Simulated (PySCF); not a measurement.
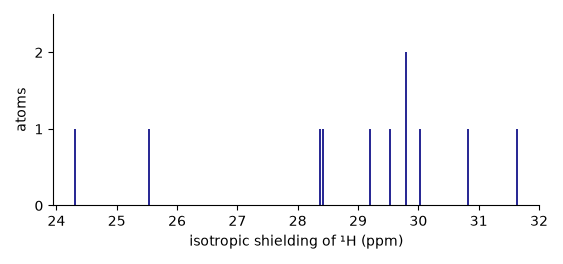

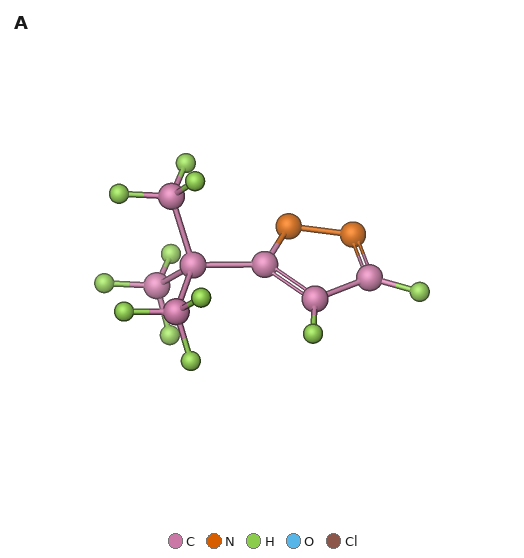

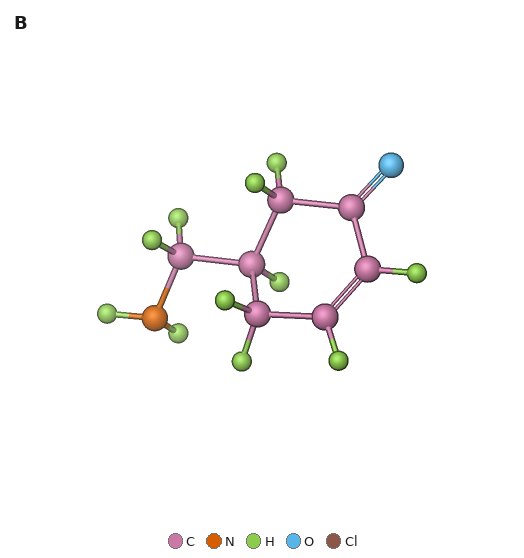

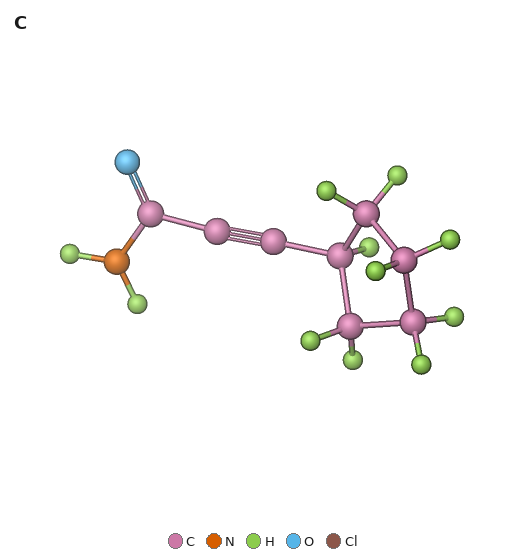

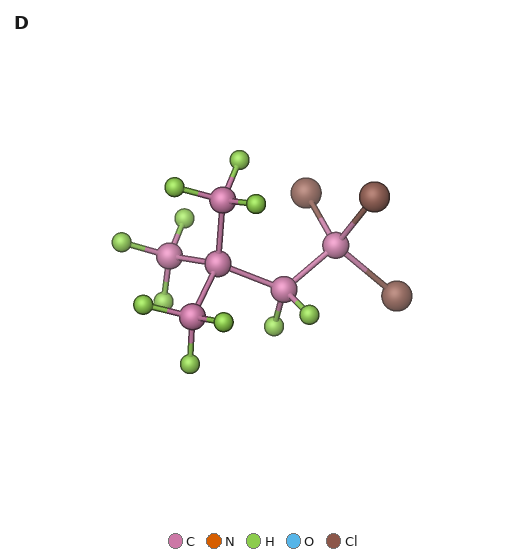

The sticks are computed shieldings of one of the molecules, for one fixed geometry (GFN2-xTB) with near-equal lines merged to their mean. Low shielding means a high chemical shift. Method: GIAO PBE0/pcSseg-1 NMR shielding, non-relativistic, gas phase (PySCF 2.14.0).

**Match the spectrum to a structure.**

B, `NC[C@@H]1CC=CC(=O)C1`. Its 11 H atoms give lines at 24.31, 25.54, 28.37, 28.43, 29.21, 29.53, 29.80 (2 atoms), 30.03, 30.83, 31.64 ppm.

Timing: 4 timed runs behind this (PBE0/pcSseg-1 NMR shielding; inputs of 20 to 21 atoms) needed 35 to 76 s of wall time each, on one thread (processor not recorded).
